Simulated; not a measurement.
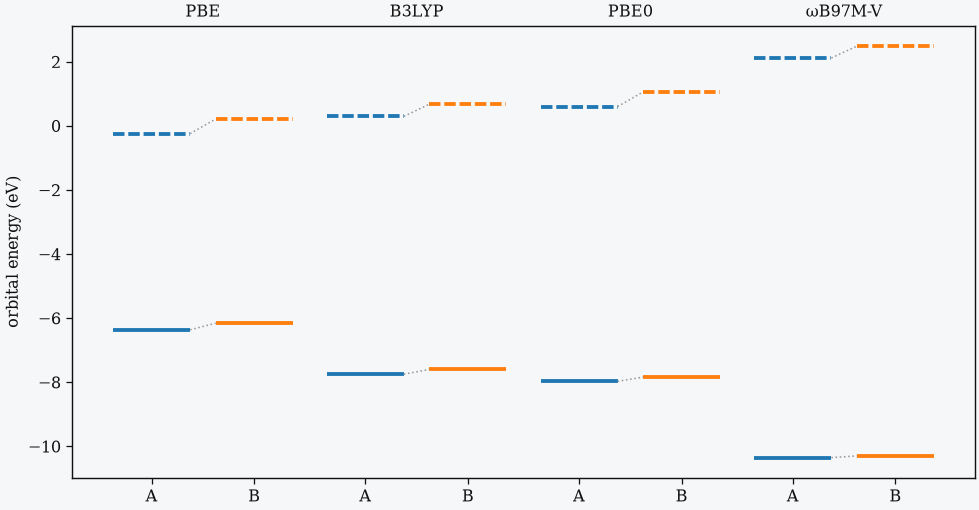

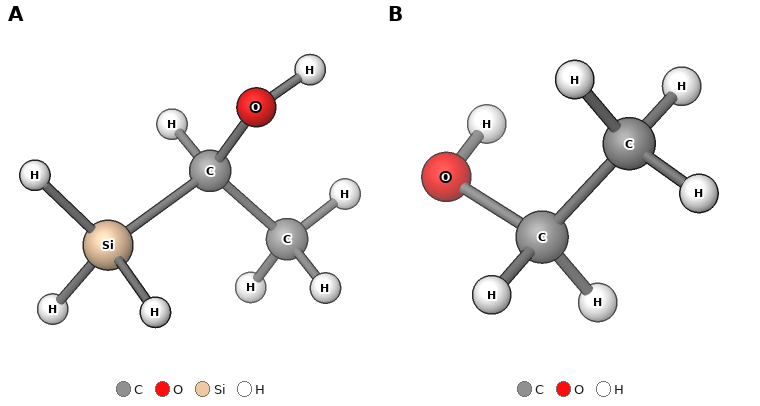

One change: A, C₂H₈OSi (SMILES C[C@H](O)[SiH3]), becomes B, C₂H₆O (SMILES CCO). SiH₃ on C is replaced by H. HOMO (solid) and LUMO (dashed) computed in def2-TZVPP at PBE0-D4/def2-TZVP geometries, both minima by their frequencies, gas phase. Empty levels above zero depend strongly on the basis.

What does the change do to HOMO and LUMO?

PBE: the HOMO rises by 0.21 eV, the LUMO rises by 0.46 eV, and the separation goes from 6.12 to 6.37 eV. B3LYP: the HOMO rises by 0.15 eV, the LUMO rises by 0.38 eV, and the separation goes from 8.04 to 8.28 eV. PBE0: the HOMO rises by 0.13 eV, the LUMO rises by 0.46 eV, and the separation goes from 8.57 to 8.90 eV. ωB97M-V: the HOMO rises by 0.05 eV, the LUMO rises by 0.37 eV, and the separation goes from 12.47 to 12.78 eV.

Do the functionals agree on the effect?

They agree on the direction for both levels; the HOMO shift lies between 0.05 and 0.21 eV and the LUMO shift between 0.37 and 0.46 eV, while the separations themselves differ by up to 6.4 eV between functionals.
